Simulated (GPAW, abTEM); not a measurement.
# Does bonding show in the electron microscope? GaN monolayer

Question: image and diffraction simulations usually add up neutral spherical atoms. How large is the error for a GaN monolayer, in scanning-probe images and phase-contrast images?

The sheet lies in the middle of a cell with vacuum above and below. All numbers are calculated.

### 1. Find the equilibrium geometry

The density hangs on the geometry, so the atoms and the in-plane cell are relaxed first, with the symmetry held. The cutoff is set higher than for the density because stress converges slowly with plane waves.

Settings: GPAW 26.7.0, PBE, 750 eV, 8×8×1 k-points, Fermi–Dirac width 0.05 eV, BFGS to 0.02 eV/Å.

```text
cell
1.0
     3.210000000    0.000000000    0.000000000
    -1.605000000    2.779941546    0.000000000
     0.000000000   -0.000000000   10.000000000
Ga N
1 1
Direct
0.000000000 0.000000000 0.500000000
0.666666667 0.333333333 0.500000000
```

```console
$ OMP_NUM_THREADS=1 mpirun -n 4 gpaw python run.py > gpaw.log
```

```text
BFGS:    0      -11.213465        1.127467
BFGS:    1      -11.243578        0.588542
BFGS:    2      -11.257418        0.037428
BFGS:    3      -11.257699        0.001738
cell  3.2665 3.2665 10.0000  90.00 90.00 120.00
volume 92.405 A^3, largest force 0.000 eV/A, largest stress 0.01 GPa
```

After 3 steps the area has changed by +3.6 % and the energy by -0.044 eV; the largest stress left is 0.01 GPa (averaged over the vacuum too). With N, O or F the basis is still incomplete for stress at this cutoff, so the printed stress understates the error and the volume may be off by a per cent or two. It took 19 s on 4 cores of Arm Neoverse N1 (shared host), peak memory 0.75 GiB.

Shortest distances after relaxation: Ga–N 1.886 Å, N–N 3.266 Å, Ga–Ga 3.266 Å.

### 2. Density and charge transfer

Fast electrons feel the potential of the nuclei and of all the electrons, so the PAW density is rebuilt with its core regions. Subtracting spherical free atoms from the same code cancels the cores and leaves the deformation density Δρ, the part due to bonding.

Settings: PBE, 600 eV, 9×9×1 k-points, Fermi–Dirac width 0.05 eV; primitive cell of 2 atoms.

```console
$ OMP_NUM_THREADS=1 mpirun -n 4 gpaw python run.py > gpaw.log
```

```text
|iter:   1|       0s |  -13.425890 | -0.13 |       |
|iter:   2|       0s |  -12.754712 | -1.58 | -0.51 |
|iter:   3|       0s |  -11.116435 | -0.27 | -0.57 |
...
|iter:   7|       1s |  -11.108351c| -5.31 | -2.91 |
|iter:   8|       1s |  -11.108351c| -6.79 | -3.83 |
|iter:   9|       2s |  -11.108351c| -7.87c| -4.39c|
```

```text
grid (40, 40, 120)  electrons 38.000  moved by bonding 0.652 e
deformation density beyond 0.5 A of the nuclei: max 0.215, min -0.092 e/A^3
atom        x       y       z   Voronoi charge  moment
Ga1    0.0000  0.0000  0.5000      0.496       0.00
N 2    0.6667  0.3333  0.5000     -0.496       0.00
mean inner potential of superposed free atoms 4.881 V
total magnetic moment 0.000 muB
```

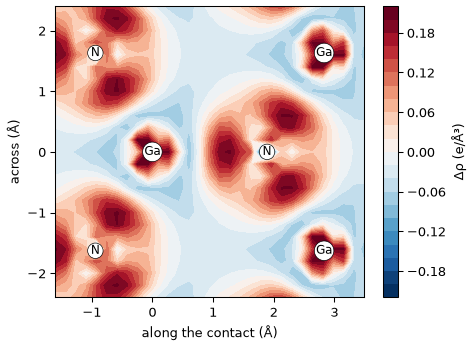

Deformation density in a plane through the shortest contact of the Ga atom at the origin; red gains electrons, blue loses them.

N gains most (-0.50 e) and Ga loses most (+0.50 e), as electronegativity suggests. Such charges fall far short of formal ones, since overlapping free atoms already put density on their neighbours. Along the shortest contact from the Ga atom at the map's origin, Ga–N at 1.89 Å, Δρ is +0.12 e/Å³ at the midpoint and highest, +0.21, 1.28 Å from Ga (points within 0.5 Å of a nucleus left out): the build-up leans to one atom, as in a polar bond or on the flank of an anion. At the midpoints of other shortest contacts it is -0.06 (N–N, 3.27 Å) and +0.05 (Ga–Ga, 3.27 Å) e/Å³. Point values carry grid noise of about 0.01 e/Å³. The printed inner potential is divided by a volume that includes the vacuum. The run needed 9 iterations, 7.5 s.

### 3. The functional ladder

The same geometry is run with other functionals, to see whether the bonding signal is larger than the spread between approximations. Free atoms are LDA for LDA and PBE otherwise; meta-GGAs and hybrids keep PBE cores. Any other changed setting is in the row's label.

```csv
run,q(N) (e),moved (e),time
PBE,-0.496,0.652,7.5 s
LDA,-0.477,0.626,6.7 s
r2SCAN,-0.527,0.690,13 s
```

The charge moved by bonding spans 0.626 to 0.690 e. Times are from shared hosts.

### 4. Scanning probe: integrated centre of mass and ABF

The integrated centre-of-mass signal follows the projected potential of a thin sample, so it responds to any shift of charge; annular bright field is given beside it. The probe is focused on the sheet.

Settings: abTEM 1.0.9, 60 kV, 4×3×1 cells, grid 96×123, 10 slices, atoms at rest, semi-angle 30 mrad, ABF 15–30 mrad, Gaussian source blur σ = 0.25 Å; iCOM in arbitrary units. Columns, named by their atoms per repeat: Ga (0.00, 0.00), N (1.63, 0.94), void (0.00, 1.89) Å; 'void' is a point in the widest open channel.

| column | iCOM − void, atoms | bonded | change (%) | ABF, atoms (%) | bonded (%) |
| --- | --- | --- | --- | --- | --- |
| Ga | 0.0219 | 0.0223 | +1.6 | 70.66 | 70.62 |
| N | 0.0089 | 0.0073 | -18.0 | 72.53 | 72.55 |

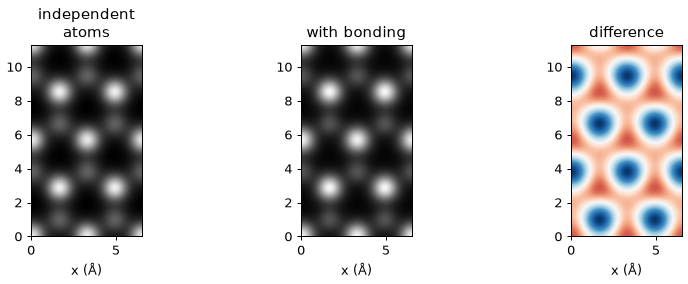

iCOM images: the first two share a grey scale; the difference (red positive) reaches 5 % of the image's range.

Against the void, N changes by -18.0 % and Ga by +1.6 %. The order follows the charges (means per atom -0.50 and +0.50 e): this fits screening by gained electrons and unscreening by lost ones, though Voronoi charges are only a rough guide. At these points the largest ABF change is 0.038 % of the beam. Time: 10 s.

### 5. Phase-contrast images through focus

Defocus sets how strongly, and with which sign, the lens passes each spatial frequency; bonding changes the potential mostly at the lowest ones. Defocus counts from the exit plane, 4.5 Å below the sheet's middle.

Settings: abTEM 1.0.9, 60 kV, 3×2×1 cells, grid 123×142, 10 slices, atoms at rest, Cs 2 μm, focal spread 20 Å, aperture 35 mrad; positive defocus is underfocus. Intensity relative to vacuum, independent atoms / with bonding. Columns, named by their atoms per repeat: Ga (0.00, 0.00), N (1.63, 0.94), void (0.00, 1.89) Å; 'void' is a point in the widest open channel.

| defocus (Å) | Ga | N | void |
| --- | --- | --- | --- |
| -200 | 0.781 / 0.772 | 0.922 / 0.941 | 1.074 / 1.065 |
| -130 | 1.274 / 1.285 | 1.138 / 1.123 | 1.087 / 1.091 |
| 20 | 0.840 / 0.837 | 0.938 / 0.943 | 0.983 / 0.981 |
| 130 | 0.780 / 0.771 | 0.911 / 0.929 | 1.059 / 1.051 |
| 200 | 1.280 / 1.292 | 1.140 / 1.124 | 1.086 / 1.090 |

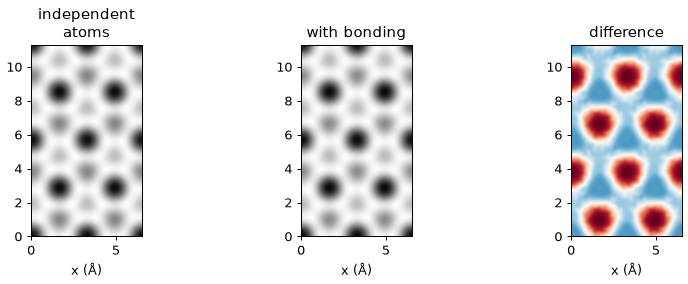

Images at 20 Å defocus: the first two share a grey scale; the difference (red positive) reaches 3 % of the image's range.

The largest change at any listed point, and its share of that image's contrast range (maximum minus minimum): 0.019 (6 %) at -200 Å, 0.015 (4 %) at -130 Å, 0.005 (2 %) at 20 Å, 0.018 (6 %) at 130 Å, 0.016 (4 %) at 200 Å.

### 6. Answer

Putting the DFT potential in place of independent atoms changes iCOM column contrast by -18.0 to +1.6 % and phase contrast by up to 6 % of its range. The shortest bond, Ga–N, has Δρ = +0.12 e/Å³ at its midpoint, on a slope that rises towards one atom. Limits: the bonding term is static and added to Lobato atoms; no inelastic scattering; the cell was relaxed below the cutoff at which stress converges for N, O or F.

[Outputs are excerpts: Python notices, other lines and further rows are left out; steps that failed or that the build refused (PBEsol, TPSS) are not shown.]

[Logs are printed without paths, hosts, clocks, repeated set-up lines and the standing remarks that a program may print on its own settings, such as how far it seeks lower states.]
